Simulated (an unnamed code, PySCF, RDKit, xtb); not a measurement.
# SiPNH4F: from the formula to a structure, part 3 of 3

Only the formula SiPNH4F is given (odd number of electrons). Aim: find the structure of lowest free energy at 298.15 K, then its properties.

xtb, the unnamed code and PySCF; isolated molecules. The steps go on from the part before.

### Step 14. Density, orbitals and dipole (PBE0/def2-TZVPD)

The input, input.yaml:

```yaml
crystal:
  periodic: [false, false, false]
  atoms:
    - {symbol: F, position_ang: [0.158216, -1.357010, -0.697232]}
    - {symbol: N, position_ang: [-1.079326, -0.880803, 1.780568]}
    - {symbol: P, position_ang: [-2.136951, 0.852578, -0.705541]}
    - {symbol: Si, position_ang: [-1.239698, -1.067115, 0.081476]}
    - {symbol: H, position_ang: [-0.675543, -0.042579, 2.181330]}
    - {symbol: H, position_ang: [-0.912761, -1.687061, 2.371561]}
    - {symbol: H, position_ang: [-2.088126, -2.263657, -0.146427]}
    - {symbol: H, position_ang: [-2.003060, 0.452616, -2.072773]}
basis:
  gaussian:
    orbitals: def2-TZVPD
magnetization:
  spin_polarized: true
  initial_magnetization: 1
hamiltonian:
  xc: {name: PBE0}
output:
  forces: true
  orbitals: {seedname: orbitals}
```

The run is started by

```
$ dft run input.yaml --threads 1 --pin off --max-ram 2610MiB --events-out events.jsonl --progress --plain --runs-dir runs
```

The log of the run (excerpt; [...] marks lines left out):

```text
Warning: RAYON_NUM_THREADS=1 ignored (pool sized by the plan → 1); use --threads N
Functional definition: PBE0
  name "PBE0"
[...]
1168 factors; their error is unknown
[...]
mean field -21431.60438603 eV, -787.5969343235 hartree, gradient 1.6e-5 eV, S^2 0.756664; 0 other end points of the search recorded, 0 dependent functions left out
[...]
reference -21431.60442471 eV, -787.5969357447 hartree; 25, 24 occupied and 174, 175 virtual orbitals, 1168 factors
[...]
Atom 3 at    -1.239698    -1.067115     0.081476 Å, force     0.295850     0.087363     0.102881 eV/Å
Atom 4 at    -0.675543    -0.042579     2.181330 Å, force    -0.105477    -0.191284    -0.094311 eV/Å
Atom 5 at    -0.912761    -1.687061     2.371561 Å, force    -0.039030     0.191313    -0.137668 eV/Å
Atom 6 at    -2.088126    -2.263657    -0.146427 Å, force     0.070865     0.030309    -0.018333 eV/Å
Atom 7 at    -2.003060     0.452616    -2.072773 Å, force     0.015814    -0.035943     0.141544 eV/Å
Dipole moment:    -0.036324    -0.043521     0.297523 e Å
```

Wall time 9 s (1 thread of AMD EPYC 9R45 (Zen 5), shared host); peak memory 0.55 GiB.

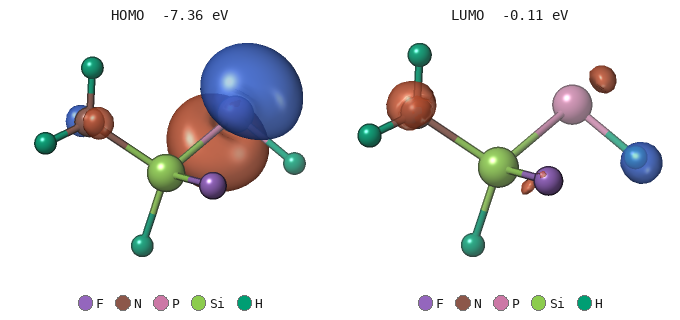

Frontier orbitals of this run (spin up), surfaces at ±0.2 Å^-3/2.

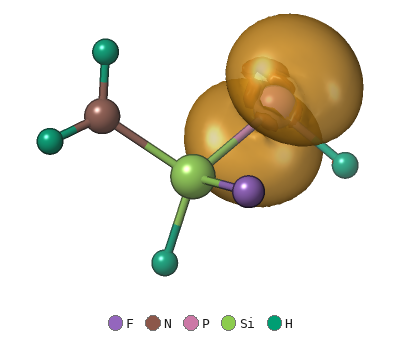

Spin density, surfaces at ±0.03 e/Å³.

### Step 15. Frequencies after a tight-binding relaxation (GFN2-xTB)

The input, start.xyz:

```xyz
8
c011b
F      0.158216    -1.357010    -0.697232
N     -1.079326    -0.880803     1.780568
P     -2.136951     0.852578    -0.705541
Si    -1.239698    -1.067115     0.081476
H     -0.675543    -0.042579     2.181330
H     -0.912761    -1.687061     2.371561
H     -2.088126    -2.263657    -0.146427
H     -2.003060     0.452616    -2.072773
```

The run is started by

```
$ xtb start.xyz --gfn 2 --ohess tight --uhf 1
```

The log of the run (excerpt; [...] marks lines left out):

```text
[...]
         ::                     SUMMARY                     ::
         :::::::::::::::::::::::::::::::::::::::::::::::::::::
         :: total energy             -13.972649481600 Eh    ::
         :: gradient norm              0.000145897830 Eh/a0 ::
         :: HOMO-LUMO gap              4.145797040983 eV    ::
         ::.................................................::
         :: SCC energy               -14.067953733896 Eh    ::
         :: -> isotropic ES            0.038301728626 Eh    ::
         :: -> anisotropic ES          0.000595354455 Eh    ::
         :: -> anisotropic XC          0.002151442040 Eh    ::
         :: -> dispersion             -0.004673751576 Eh    ::
         :: repulsion energy           0.095304252296 Eh    ::
         :: add. restraining           0.000000000000 Eh    ::
         :: total charge              -0.000000000000 e     ::
         :::::::::::::::::::::::::::::::::::::::::::::::::::::
[...]
          | TOTAL ENERGY              -13.972649481603 Eh   |
          | TOTAL ENTHALPY            -13.920656562817 Eh   |
          | TOTAL FREE ENERGY         -13.960609658298 Eh   |
          | GRADIENT NORM               0.000145908366 Eh/α |
[...]
```

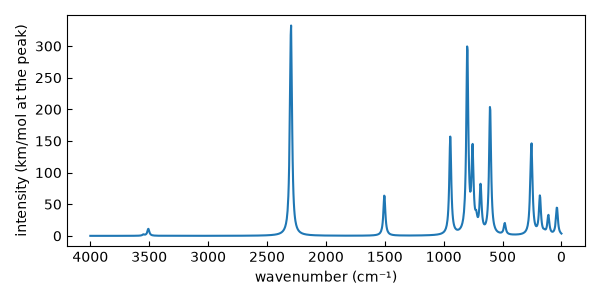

Harmonic infrared spectrum, unscaled, lines broadened by 10 cm⁻¹.

### Step 16. Electronic excitations (TD-CAM-B3LYP/def2-SVPD)

The input, input.py:

```python
from pyscf import gto, dft, tdscf

molecule = gto.M(
    atom='''
F    0.158216  -1.357010  -0.697232
N   -1.079326  -0.880803   1.780568
P   -2.136951   0.852578  -0.705541
Si  -1.239698  -1.067115   0.081476
H   -0.675543  -0.042579   2.181330
H   -0.912761  -1.687061   2.371561
H   -2.088126  -2.263657  -0.146427
H   -2.003060   0.452616  -2.072773
''',
    max_memory=1860,
    basis='def2-svpd',
    verbose=3,
    spin=1,
)

calc0 = dft.UKS(molecule, xc='cam-b3lyp')
calc0 = calc0.density_fit(auxbasis='def2-universal-jkfit')
calc0.max_cycle = 100
calc0.grids.level = 2
calc0.kernel()
if not calc0.converged:
    calc0 = calc0.newton().run(calc0.mo_coeff, calc0.mo_occ)

e_tot = calc0.e_tot
print('E(%s) = %.9f' % ('CAM-B3LYP', e_tot))

td = calc0.TDA()
td.nstates = 5
td.kernel()
td.analyze()
roots = td.e * 27.211386
osc = td.oscillator_strength()
print('state   eV      nm      f')
for i, (w, f) in enumerate(zip(roots, osc), 1):
    print('%3d %9.4f %8.1f %9.5f' % (i, w, 1239.842 / w, f))
```

The run is started by

```
$ OMP_NUM_THREADS=1 python input.py
```

The log of the run:

```text
WARN: HOMO -0.224305404149671 >= LUMO -0.224305404149672

converged SCF energy = -787.572815143487  <S^2> = 0.75456518  2S+1 = 2.00456
E(CAM-B3LYP) = -787.572815143
Excitation energies (eV)
[2.09940524 3.98552232 4.54706633 5.8192581  6.0668371 ]

** Excitation energies and oscillator strengths **
state   eV      nm      f
  1    2.0994    590.6   0.00149
  2    3.9855    311.1   0.00390
  3    4.5471    272.7   0.00634
  4    5.8193    213.1   0.00052
  5    6.0668    204.4   0.00059
```

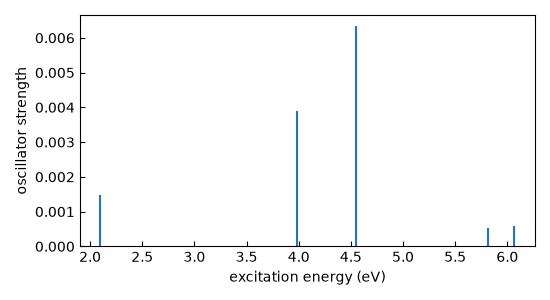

Vertical excitations as sticks.

The roots found:

```
excited state  energy (eV)  strength
            1        2.099    0.0015
            2        3.986    0.0039
            3        4.547    0.0063
            4        5.819    0.0005
            5        6.067    0.0006
```

### Step 17. The cation at the same geometry (PBE0/def2-TZVPD)

The input, input.yaml:

```yaml
crystal:
  periodic: [false, false, false]
  atoms:
    - {symbol: F, position_ang: [0.158216, -1.357010, -0.697232]}
    - {symbol: "N", position_ang: [-1.079326, -0.880803, 1.780568]}
    - {symbol: P, position_ang: [-2.136951, 0.852578, -0.705541]}
    - {symbol: Si, position_ang: [-1.239698, -1.067115, 0.081476]}
    - {symbol: H, position_ang: [-0.675543, -0.042579, 2.181330]}
    - {symbol: H, position_ang: [-0.912761, -1.687061, 2.371561]}
    - {symbol: H, position_ang: [-2.088126, -2.263657, -0.146427]}
    - {symbol: H, position_ang: [-2.003060, 0.452616, -2.072773]}
basis:
  gaussian: {orbitals: def2-TZVPD}
total_charge: 1
hamiltonian: {xc: {name: PBE0}}
```

The run is started by

```
$ dft run input.yaml --threads 1 --pin off --max-ram 2610MiB --events-out events.jsonl --progress --plain --runs-dir runs
```

The log of the run (excerpt; [...] marks lines left out):

```text
Warning: RAYON_NUM_THREADS=1 ignored (pool sized by the plan → 1); use --threads N
[... 2 set-up lines as earlier in the session ...]
[...]
1168 factors; their error is unknown
[...]
mean field -21422.01733400 eV, -787.2446166595 hartree, gradient 5.2e-5 eV, S^2 0.000000; 0 other end points of the search recorded, 0 dependent functions left out
reference -21422.01737117 eV, -787.2446180256 hartree; 24, 24 occupied and 175, 175 virtual orbitals, 1168 factors
Total energy: -21422.01737117 eV, -787.2446180256 hartree
```

Run time: 3.3 s. Hardware: 1 thread of AMD EPYC 9R45 (Zen 5), shared host.

Difference from the parent: 9.59 eV. Only this spin of the product was run; a higher spin can lie lower.

### Step 18. The anion at the same geometry (PBE0/def2-TZVPD)

The input, input.yaml:

```yaml
basis:
  gaussian: {orbitals: def2-TZVPD}
crystal:
  periodic: [false, false, false]
  atoms:
    - symbol: F
      position_ang: [0.158216, -1.357010, -0.697232]
    - symbol: N
      position_ang: [-1.079326, -0.880803, 1.780568]
    - symbol: P
      position_ang: [-2.136951, 0.852578, -0.705541]
    - symbol: Si
      position_ang: [-1.239698, -1.067115, 0.081476]
    - symbol: H
      position_ang: [-0.675543, -0.042579, 2.181330]
    - symbol: H
      position_ang: [-0.912761, -1.687061, 2.371561]
    - symbol: H
      position_ang: [-2.088126, -2.263657, -0.146427]
    - symbol: H
      position_ang: [-2.003060, 0.452616, -2.072773]
total_charge: -1
hamiltonian: {xc: {name: PBE0}}
scf: {lower_state_search: "off"}
```

The run is started by

```
$ dft run input.yaml --threads 1 --pin off --max-ram 2610MiB --events-out events.jsonl --progress --plain --runs-dir runs
```

The log of the run (excerpt; [...] marks lines left out):

```text
Warning: RAYON_NUM_THREADS=1 ignored (pool sized by the plan → 1); use --threads N
[... 2 set-up lines as earlier in the session ...]
[...]
1168 factors; their error is unknown
[...]
mean field -21433.26911756 eV, -787.6581120789 hartree, gradient 3.5e-6 eV, S^2 0.000000; 0 other end points of the search recorded, 0 dependent functions left out
reference -21433.26915655 eV, -787.6581135114 hartree; 25, 25 occupied and 174, 174 virtual orbitals, 1168 factors
Total energy: -21433.26915655 eV, -787.6581135114 hartree
Checks for a lower state left out: stability, starts, cluster_reference, orbital_swaps, neighbouring_geometries, increment
```

It took 2.1 s on 1 thread of AMD EPYC 9R45 (Zen 5), shared host.

Parent less the species with the added electron: 1.66 eV.

### Step 19. The quartet at the same geometry (PBE0/def2-TZVPD)

The input, input.yaml:

```yaml
crystal:
  periodic: [false, false, false]
  atoms:
    - {symbol: F, position_ang: [0.158216, -1.357010, -0.697232]}
    - {symbol: "N", position_ang: [-1.079326, -0.880803, 1.780568]}
    - {symbol: P, position_ang: [-2.136951, 0.852578, -0.705541]}
    - {symbol: Si, position_ang: [-1.239698, -1.067115, 0.081476]}
    - {symbol: H, position_ang: [-0.675543, -0.042579, 2.181330]}
    - {symbol: H, position_ang: [-0.912761, -1.687061, 2.371561]}
    - {symbol: H, position_ang: [-2.088126, -2.263657, -0.146427]}
    - {symbol: H, position_ang: [-2.003060, 0.452616, -2.072773]}
basis:
  gaussian: {orbitals: def2-TZVPD}
magnetization: {spin_polarized: true, initial_magnetization: 3}
hamiltonian: {xc: {name: PBE0}}
```

The run is started by

```
$ dft run input.yaml --threads 1 --pin off --max-ram 2610MiB --events-out events.jsonl --progress --plain --runs-dir runs
```

The log of the run (excerpt; [...] marks lines left out):

```text
Warning: RAYON_NUM_THREADS=1 ignored (pool sized by the plan → 1); use --threads N
[... 2 set-up lines as earlier in the session ...]
[...]
1168 factors; their error is unknown
[...]
mean field -21426.03611251 eV, -787.3923040460 hartree, gradient 3.8e-5 eV, S^2 3.755369; 4 other end points of the search recorded, 0 dependent functions left out
reference -21426.03616324 eV, -787.3923059101 hartree; 26, 23 occupied and 173, 176 virtual orbitals, 1168 factors
Total energy: -21426.03616324 eV, -787.3923059101 hartree
```

Wall time 11 s (1 thread of AMD EPYC 9R45 (Zen 5), shared host); peak memory 0.56 GiB.

It lies 5.57 eV above the doublet.

### Step 20. Stability of the SCF solution (PBE0/def2-SVP)

The input, input.py:

```python
from pyscf import gto, dft

mol = gto.M(
    atom=[
    ('F', (0.158216, -1.357010, -0.697232)),
    ('N', (-1.079326, -0.880803, 1.780568)),
    ('P', (-2.136951, 0.852578, -0.705541)),
    ('Si', (-1.239698, -1.067115, 0.081476)),
    ('H', (-0.675543, -0.042579, 2.181330)),
    ('H', (-0.912761, -1.687061, 2.371561)),
    ('H', (-2.088126, -2.263657, -0.146427)),
    ('H', (-2.003060, 0.452616, -2.072773)),
],
    basis='def2-svp',
    max_memory=1860,
    spin=1,
    charge=0,
    verbose=3,
)

ks = dft.UKS(mol)
ks.xc = 'pbe0'
ks = ks.density_fit(auxbasis='def2-universal-jkfit')
ks.max_cycle = 100
ks.grids.level = 3
ks.kernel()
if not ks.converged:
    ks = ks.newton().run(ks.mo_coeff, ks.mo_occ)

etot = ks.e_tot
print('Final energy', etot)
mo_i, mo_e, stable_i, stable_e = ks.stability(internal=True, external=True, return_status=True)
print('stable: internal', stable_i, 'external', stable_e)
```

The run is started by

```
$ OMP_NUM_THREADS=1 python input.py
```

The log of the run:

```text
WARN: HOMO -0.225829556237769 >= LUMO -0.225829556237769

converged SCF energy = -787.173975636699  <S^2> = 0.75463341  2S+1 = 2.0046281
Final energy -787.1739756366994
<class 'pyscf.df.df_jk.DFUKS'> wavefunction is stable in the internal stability analysis
<class 'pyscf.df.df_jk.DFUKS'> wavefunction is stable in the real -> complex stability analysis
<class 'pyscf.df.df_jk.DFUKS'> wavefunction has an UHF/UKS -> GHF/GKS instability
stable: internal True external False
```

The stability test raises a flag; for an open shell a flag towards a general spinor solution can be the free rotation of the spin.

### Step 21. Outcome

The summary covers parts 1 to 3.

```
                                               quantity                                                                                 value
                                 lowest structure found                                                           N[Si@H](F)[PH], doublet, C1
                                          next finalist                                       F[SiH2]N[PH], doublet, 3.2 kcal/mol higher in G
              share at equilibrium, among the finalists                                                                                99.4 %
                                                 funnel  132 starts, 70 minima at GFN2-xTB, 17 screening runs, 2 rescued, 6 relaxed, 3 ranked
harmonic wavenumbers, lowest and highest (B3LYP/6-31G*)                                                                     143 and 3653 cm⁻¹
                    rotational constants, same geometry                                                          0.2014, 0.1037, 0.07523 cm⁻¹
                        dipole moment (PBE0/def2-TZVPD)                                                                                1.45 D
   HOMO energy (highest over α and β) (PBE0/def2-TZVPD)                                                                              -7.36 eV
    LUMO energy (lowest over α and β) (PBE0/def2-TZVPD)                                                                              -3.49 eV
             lowest excitation (TD-CAM-B3LYP/def2-SVPD)                                                                   2.10 eV (f = 0.001)
     vertical ionisation energy (to the singlet cation)                                                                               9.59 eV
                             vertical electron affinity                                                                               1.66 eV
                          vertical quartet less doublet                                                                              +5.57 eV
```

In words: The search ends on `N[Si@H](F)[PH]`. The margin of 3.2 kcal/mol over the next finalist is beyond the usual error of the last level; it says nothing of structures that weren't ranked. r2SCAN-D4/def2-SVP, B3LYP/6-31G*, HF/def2-SVP and MP2/def2-SVP already put its bonding pattern lowest among the structures in one piece; GFN2-xTB favours the doublet F[SiH2]N[PH]; HF/STO-3G favours the doublet F[SiH2]N[PH]. 7 minima inside the window were never screened. The stability test raises a flag; for an open shell a flag towards a general spinor solution can be the free rotation of the spin. The search is not exhaustive (a finite list of starts, one conformer a finalist), so a lower isomer can't be ruled out. Patterns outside the rules of the enumeration were met only by chance.
